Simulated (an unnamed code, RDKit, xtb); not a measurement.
# C4H6F2SeSi: ranking a sample of isomers, part 2 of 2

Which of a sample of isomers of C4H6F2SeSi is the most stable in the gas at 298.15 K, and what are its properties? The sample is small against all isomers, and the most stable one of this formula need not be in it.

xtb, the unnamed code and PySCF; isolated molecules.

## Step 10: c611a at MP2/def2-TZVPP

input.yaml

```yaml
crystal:
  periodic: [false, false, false]
  atoms:
    - {symbol: C, position_ang: [0.519802, 1.470950, -2.177440]}
    - {symbol: C, position_ang: [0.736485, 0.245718, -1.666497]}
    - {symbol: C, position_ang: [0.202961, -0.326367, -0.377911]}
    - {symbol: C, position_ang: [-1.063528, 0.298938, 0.190120]}
    - {symbol: F, position_ang: [-1.738971, 3.206101, -2.181795]}
    - {symbol: F, position_ang: [0.458602, 4.189551, -1.322813]}
    - {symbol: Se, position_ang: [-0.872048, 2.200480, 0.780826]}
    - {symbol: Si, position_ang: [-0.408954, 2.821191, -1.334786]}
    - {symbol: H, position_ang: [0.991516, 1.709138, -3.139382]}
    - {symbol: H, position_ang: [1.387983, -0.440711, -2.223254]}
    - {symbol: H, position_ang: [0.001904, -1.400525, -0.543792]}
    - {symbol: H, position_ang: [1.010025, -0.295513, 0.378978]}
    - {symbol: H, position_ang: [-1.891624, 0.250459, -0.531593]}
    - {symbol: H, position_ang: [-1.380698, -0.227207, 1.100162]}
basis:
  gaussian: {orbitals: def2-TZVPP}
correlation: {method: mp2, frozen_orbitals: {Si: 5, F: 1, H: 0, C: 1, Se: 9}}
```

Command:

```console
$ dft run input.yaml --threads 4 --pin off --max-ram 7830MiB --events-out events.jsonl --progress --plain --runs-dir runs
```

The program printed:

```text
Warning: RAYON_NUM_THREADS=4 ignored (pool sized by the plan → 4); use --threads N
Functional definition: HF
  name "HF"
  exchange = exact_x
  correlation = 0
2220 factors; integrals over basis functions are off by at most 9.6e-4 eV
mean field evaluation 1: about -82797.1235 eV, gradient 4.7e1 eV
mean field evaluation 2: about -82797.5429 eV, gradient 4.7e1 eV
mean field evaluation 4: about -82802.5025 eV, gradient 4.9e0 eV
mean field evaluation 8: about -82802.5995 eV, gradient 2.9e-1 eV
mean field evaluation 16: about -82802.5999 eV, gradient 2.0e-6 eV
mean field -82802.59993112 eV, -3042.9394218506 hartree, gradient 2.0e-6 eV, S^2 0.000000; 0 other end points of the search recorded, 0 dependent functions left out
20 core orbitals not correlated: weight in the atoms' cores, before any rotation towards them, 1.000 or more for the frozen orbitals, at most 0.000 for the correlated occupied ones
reference -82802.59993112 eV, -3042.9394218506 hartree; 28, 28 occupied and 312, 312 virtual orbitals, 2220 factors
second order -41.77051601 eV of doubles, -0.00000000 eV of singles
Total energy: -82844.37044713 eV, -3044.4744600010 hartree
```

It took 16 s on 4 threads of Arm Neoverse V2, shared host; peak memory 1.5 GiB.

## Step 11: c839b at CCSD(T)/def2-SVP

input.yaml

```yaml
crystal:
  periodic: [false, false, false]
  atoms:
    - {symbol: C, position_ang: [-0.362545, -0.132354, -1.109955]}
    - {symbol: C, position_ang: [0.898417, -0.831792, -0.648823]}
    - {symbol: C, position_ang: [1.480342, -0.321028, 0.446416]}
    - {symbol: C, position_ang: [-0.288802, 1.332439, -0.651243]}
    - {symbol: F, position_ang: [-2.057206, -2.397146, -1.218318]}
    - {symbol: F, position_ang: [-3.150886, -0.159022, -0.457386]}
    - {symbol: Se, position_ang: [0.650454, 1.274978, 1.102468]}
    - {symbol: Si, position_ang: [-1.806526, -1.061187, -0.333365]}
    - {symbol: H, position_ang: [-1.629808, -1.472847, 1.070540]}
    - {symbol: H, position_ang: [-0.494179, -0.191154, -2.204488]}
    - {symbol: H, position_ang: [1.247992, -1.747777, -1.132328]}
    - {symbol: H, position_ang: [2.342756, -0.737004, 0.969123]}
    - {symbol: H, position_ang: [0.321820, 1.939904, -1.335789]}
    - {symbol: H, position_ang: [-1.271747, 1.804721, -0.523849]}
basis:
  gaussian:
    orbitals: def2-SVP
correlation:
  method: ccsd_t
  frozen_orbitals: {Si: 5, F: 1, H: 0, C: 1, Se: 9}
```

Command:

```console
$ dft run input.yaml --threads 4 --pin off --max-ram 7830MiB --events-out events.jsonl --progress --plain --runs-dir runs
```

The program printed, shortened:

```text
Warning: RAYON_NUM_THREADS=4 ignored (pool sized by the plan → 4); use --threads N
Functional definition: HF
  name "HF"
[...]
1625 factors; integrals over basis functions are off by at most 1.3e-3 eV
[...]
mean field -82778.58658133 eV, -3042.0569475226 hartree, gradient 9.0e-6 eV, S^2 0.000000; 0 other end points of the search recorded, 0 dependent functions left out; unrestricted orbitals would lower it
20 core orbitals not correlated: weight in the atoms' cores, before any rotation towards them, 1.000 or more for the frozen orbitals, at most 0.000 for the correlated occupied ones
reference -82778.58658133 eV, -3042.0569475226 hartree; 28, 28 occupied and 116, 116 virtual orbitals, 1625 factors
second order -33.66086051 eV of doubles, -0.00000000 eV of singles
cycle   1  -33.85580974 eV  change   -1.9e-1 eV  update   1.3e-1
[...]
cycle   9  -34.87885366 eV  change   -3.2e-5 eV  update   5.6e-5
perturbative correction -1.05660381 eV, -0.0388294740 hartree
Total energy: -82814.52203880 eV, -3043.3775512268 hartree
```

Run time: 81 s. Hardware: 4 threads of Arm Neoverse V2, shared host; peak memory 1.8 GiB.

For c839b the log finds that unrestricted Hartree-Fock orbitals lie lower, a sign to watch the closed-shell reference there.

## Step 12: The ranking

Energies in kcal/mol from c611a; G adds the thermal terms to the CCSD(T)/def2-SVP + MP2/def2-TZVPP - MP2/def2-SVP energy. The columns left of the relaxed level are at the tight-binding geometries.

```csv
label,SMILES,spin,GFN2-xTB,HF/STO-3G,r2SCAN-D4/def2-SVP,B3LYP-D3(BJ)/def2-SVP,HF/def2-SVP,MP2/def2-SVP,CCSD(T)/def2-SVP + MP2/def2-TZVPP - MP2/def2-SVP,G,share at equilibrium,T1
c611a,F[Si]1(F)C=CCC[Se]1,singlet,0.0,0.0,0.0,0.0,0.0,0.0,0.0,0.0,100.0 %,0.011
c839b,F[SiH](F)[C@@H]1C=C[Se]C1,singlet,9.0,25.0,26.3,24.8,27.8,22.9,22.3,19.7,< 0.1 %,0.011
c851a,FC1=C[Se]C[Si@H](F)C1,singlet,53.0,28.0,60.1,58.7,65.1,65.3,64.6,61.1,< 0.1 %,0.011
```

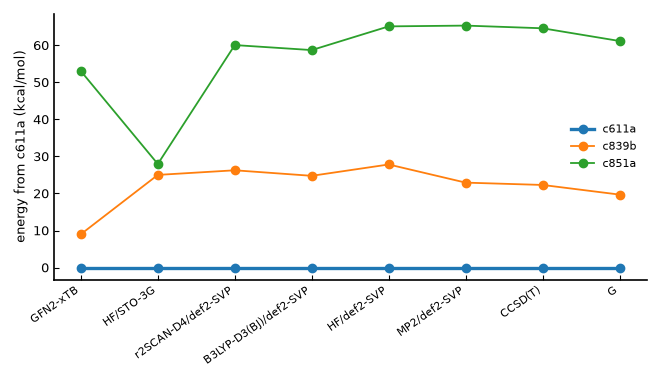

The finalists at each level, measured from c611a.

Lowest found: c611a, `F[Si]1(F)C=CCC[Se]1`, a singlet. Bond lengths: C1–C2 1.345 Å, C2–C3 1.507 Å, C3–C4 1.522 Å, C4–Se7 2.000 Å, C1–Si8 1.843 Å, F5–Si8 1.623 Å, F6–Si8 1.620 Å, Se7–Si8 2.253 Å, C1–H9 1.098 Å, C2–H10 1.098 Å, C3–H11 1.105 Å, C3–H12 1.107 Å, C4–H13 1.100 Å, C4–H14 1.098 Å. Some angles: C1–C2–C3 127.8°, C2–C1–Si8 125.1°, C2–C3–C4 117.2°, C3–C4–Se7 114.9°, C4–Se7–Si8 90.2°, C1–Si8–F5 110.4°, C1–Si8–F6 110.6°, C1–Si8–Se7 109.3°, F5–Si8–F6 104.0°, F5–Si8–Se7 112.8°.

```xyz
14

C     0.5198    1.4709   -2.1774
C     0.7365    0.2457   -1.6665
C     0.2030   -0.3264   -0.3779
C    -1.0635    0.2989    0.1901
F    -1.7390    3.2061   -2.1818
F     0.4586    4.1896   -1.3228
Se   -0.8720    2.2005    0.7808
Si   -0.4090    2.8212   -1.3348
H     0.9915    1.7091   -3.1394
H     1.3880   -0.4407   -2.2233
H     0.0019   -1.4005   -0.5438
H     1.0100   -0.2955    0.3790
H    -1.8916    0.2505   -0.5316
H    -1.3807   -0.2272    1.1002
```

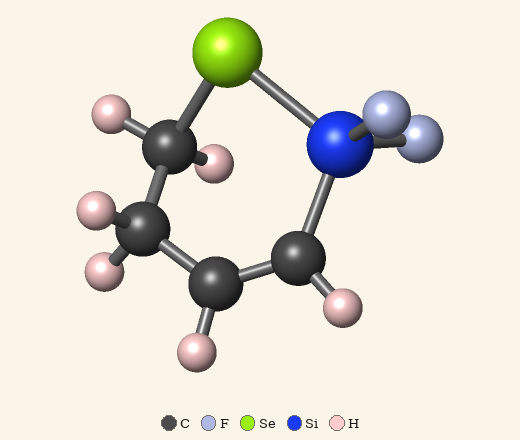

The lowest structure found, seen from a chosen angle (carbon dark grey, fluorine light blue, selenium green, silicon blue, hydrogen pink).

## Step 13: Results

What follows sums up all 2 parts.

| quantity | value |
| --- | --- |
| lowest structure found | F[Si]1(F)C=CCC[Se]1, singlet |
| next finalist | F[SiH](F)[C@@H]1C=C[Se]C1, singlet, 19.7 kcal/mol higher in G |
| share at equilibrium, among the finalists | 100.0 % |
| funnel | 22 starts, 22 minima at GFN2-xTB, 6 screening runs, 3 relaxed, 3 ranked |

The search ends on `F[Si]1(F)C=CCC[Se]1`. The margin of 19.7 kcal/mol over the next finalist is beyond the usual error of the last level; it says nothing of structures that weren't ranked. GFN2-xTB, HF/STO-3G, r2SCAN-D4/def2-SVP, B3LYP-D3(BJ)/def2-SVP, HF/def2-SVP and MP2/def2-SVP already put its bonding pattern lowest among the structures in one piece. Lowest found is not proven lowest: the search is finite, and each finalist counts with one conformer. Only 14 drawn patterns were tried, so whole families of isomers are missing, and the result ranks this sample alone. The lowest isomer need not be the one that is made and kept in a bottle, which depends on barriers.
